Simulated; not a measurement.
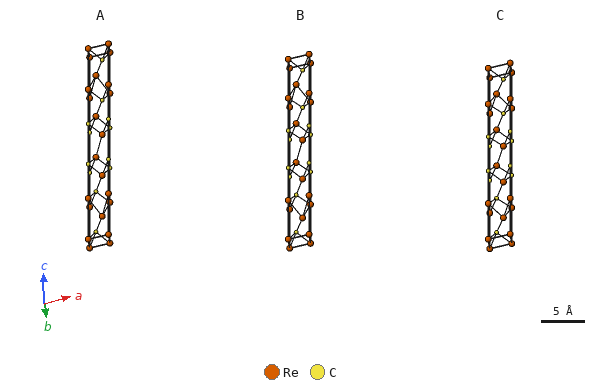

3 geometries from one relaxation of solid Re$_{3}$C$_{2}$ (built on the tetradymite_166 type) (coarse preliminary run), in shuffled order. The picture is a ball-and-stick view of the conventional cell (3 times the calculation's cell), seen from a free direction. Lengths and directions refer to the drawn axes.

Case: tetradymite type (R-3m, No. 166).

These are results of DFT PBE, scalar-relativistic, plane waves, PAW, not measurements. Settings: plane-wave cutoff 420 eV; k-point mesh 6 × 6 × 6; occupations gaussian; smearing width 0.1 eV; no spin polarisation; cell and atoms relaxed; force threshold 0.04 eV/Å; at most 70 steps.

Question: Put them in the order of the run, from the start to the converged end.

Answer: C, B, A. They are steps 0, 3, 11, at +302 meV per atom, +39.2 meV per atom relative to the last. The largest moves relative to the cell, 0.13 Å, are those of C atoms. By element the largest moves are C 0.13 Å, Re 0.11 Å. Cell: a = b 3.087 → 2.842 Å (−7.9 %), c 21.464 → 23.934 Å (+11.5 %). Volume −5.5 %. Near-neighbour distances that change, for instance: Re–Re 2.561 → 2.809 Å, Re–Re 3.087 → 2.842 Å, C–Re 2.286 → 2.200 Å, C–Re 2.164 → 2.146 Å. Bond angles that change, for instance: Re–Re–Re 74.1° → 60.8°, Re–Re–C 96.9° → 107.5°, C–Re–C 91.0° → 82.9°. The space group stays R-3m (No. 166). The energy falls by 302 meV per atom in 9 accepted moves (11 points after the start). Largest force component: 4.5 eV/Å at the start, 0.0028 eV/Å at the end. Pressure: −8.58 GPa at the start and 0.16 GPa at the end. The SCF was repeated twice at an unchanged geometry on a basis and grid sized afresh for the cell, which shifted the energy by 1.7 meV per atom at most. Cost: 39 s on 1 thread of Arm Neoverse V1, with other jobs on the host, peak memory 0.35 GiB.
